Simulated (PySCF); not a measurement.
**Single-point calculation, with input and output: CH₅FSi**

- system: CH₅FSi, multiplicity 3, SMILES C[SiH2]F
- method: PBE/6-311+G**, UKS (PySCF 2.14.0)

The geometry is that of the parent species in another charge or spin state. The geometry comes from this level: PBE0-D4/def2-TZVP.

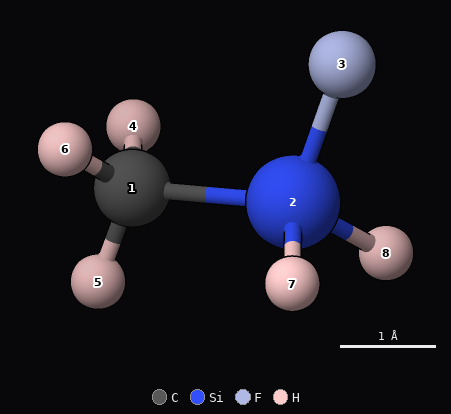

Fig. 1: The structure (ball-and-stick view, seen at a tilt; atoms are numbered from 1 in the order of the input).

## Results in brief

| quantity | value |
| --- | --- |
| outcome | converged |
| total energy | −429.987258 hartree |
| basis functions | 104 |
| ⟨S²⟩ | 2.002 |
| dipole moment | 2.37 D |
| hardware | 1 thread of Arm Neoverse V1, 24 GiB of memory available, shared host |
| wall time | 5.9 min |
| peak memory | 0.78 GiB |

## Notes

Further notes kept with the run: occupied level above an empty one.

## Input file (input.py)
```python
from pyscf import gto, dft

mol = gto.M(
    atom='''
C     -0.521400     0.700300    -0.437000
Si     0.448400    -0.642000     0.395200
F      1.946500    -0.649600    -0.178800
H     -0.562400     0.542500    -1.517100
H     -1.546700     0.713200    -0.056500
H     -0.077200     1.680300    -0.248400
H      0.538700    -0.420800     1.860700
H     -0.133700    -1.981200     0.126000
''',
    spin=2,
    max_memory=1860,
    verbose=3,
    basis='6-311+g**',
    charge=0,
)

mf = dft.UKS(mol, xc='pbe')
mf.grids.level = 5
mf.conv_tol = 1e-10
mf.kernel()
if not mf.converged:
    mf = mf.newton().run(mf.mo_coeff, mf.mo_occ)

e_final = mf.e_tot
print('Final energy', e_final)
```

Launched with:
```bash
OMP_NUM_THREADS=1 python input.py
```

## Log
```
WARN: HOMO -0.0512964674246251 >= LUMO -0.341143533955258

WARN: HOMO -0.0626560737359579 >= LUMO -0.180769236337661

WARN: HOMO -0.0606196275984817 >= LUMO -0.28301089488022

WARN: HOMO -0.0567376981793351 >= LUMO -0.300103906822615

WARN: HOMO -0.0611131876721961 >= LUMO -0.310523136073607

WARN: HOMO -0.0563577741310822 >= LUMO -0.306890838712759

WARN: HOMO -0.0603511474420953 >= LUMO -0.311843185552629

WARN: HOMO -0.0591456857994152 >= LUMO -0.312335442965741

WARN: HOMO -0.0590148305023403 >= LUMO -0.310911564533731

WARN: HOMO -0.0583117365572283 >= LUMO -0.31031610039887

WARN: HOMO -0.05791438438859 >= LUMO -0.309397811708406

WARN: HOMO -0.0585665298854946 >= LUMO -0.310911649255253

WARN: HOMO -0.0584053173845097 >= LUMO -0.310585575495871

WARN: HOMO -0.0575014156099481 >= LUMO -0.309308315877563

WARN: HOMO -0.0572783521468437 >= LUMO -0.309191146468417

WARN: HOMO -0.0599116728755583 >= LUMO -0.310597950048654

WARN: HOMO -0.0607463985769228 >= LUMO -0.30882677871364

WARN: HOMO -0.0613565845661184 >= LUMO -0.308155721322528

WARN: HOMO -0.0589091089697599 >= LUMO -0.311283789594944

WARN: HOMO -0.0574399767580922 >= LUMO -0.3094428881378

WARN: HOMO -0.0577241926841117 >= LUMO -0.309810160513808

WARN: HOMO -0.0573087814042914 >= LUMO -0.308841683536124

WARN: HOMO -0.0587128841986221 >= LUMO -0.311889186987826

WARN: HOMO -0.0587563348636361 >= LUMO -0.31153805126793

WARN: HOMO -0.0597051483989817 >= LUMO -0.311006154060292

WARN: HOMO -0.0612738387558189 >= LUMO -0.306772697305322

WARN: HOMO -0.059049093914563 >= LUMO -0.309997368031116

WARN: HOMO -0.0591724883294782 >= LUMO -0.310641324529411

WARN: HOMO -0.0563512577161148 >= LUMO -0.307379311064156

WARN: HOMO -0.0564106406605801 >= LUMO -0.30750920887664

WARN: HOMO -0.0566172605304296 >= LUMO -0.307832189627222

WARN: HOMO -0.0554457416261292 >= LUMO -0.305476156991984

WARN: HOMO -0.0558002059772667 >= LUMO -0.307691668939122

WARN: HOMO -0.0582394404881085 >= LUMO -0.310977074145064

WARN: HOMO -0.0620928659384082 >= LUMO -0.307773474192611

WARN: HOMO -0.0620131515173011 >= LUMO -0.307938625551967

WARN: HOMO -0.0622782490393474 >= LUMO -0.307410330800973

WARN: HOMO -0.0624110698171303 >= LUMO -0.307225040731728

WARN: HOMO -0.0616372088676942 >= LUMO -0.30749713470972

WARN: HOMO -0.0562153548002885 >= LUMO -0.307468123390564

WARN: HOMO -0.0555065813495507 >= LUMO -0.306757182447929

WARN: HOMO -0.0566812634499297 >= LUMO -0.30934222946684

WARN: HOMO -0.0560027171179566 >= LUMO -0.306306554300162

WARN: HOMO -0.0622157514798765 >= LUMO -0.31003158010056

WARN: HOMO -0.0614791515916314 >= LUMO -0.308976661379252

WARN: HOMO -0.0614455781154241 >= LUMO -0.309045290680091

WARN: HOMO -0.0605391802682773 >= LUMO -0.30948713504007

WARN: HOMO -0.0609498169687246 >= LUMO -0.309625324161263

WARN: HOMO -0.0598889920453077 >= LUMO -0.312654875426366

WARN: HOMO -0.0554595653504265 >= LUMO -0.305784319320016

SCF not converged.
SCF energy = -429.964035251328 after 50 cycles  <S^2> = 2.0020696  2S+1 = 3.0013794

WARN: HOMO -0.0688104232602387 >= LUMO -0.264820808649803

WARN: HOMO -0.060934272577627346 > LUMO -0.3168912820440854 was found in the canonicalized orbitals.

converged SCF energy = -429.987258042064  <S^2> = 2.0021572  2S+1 = 3.0014378
Final energy -429.98725804206384
```
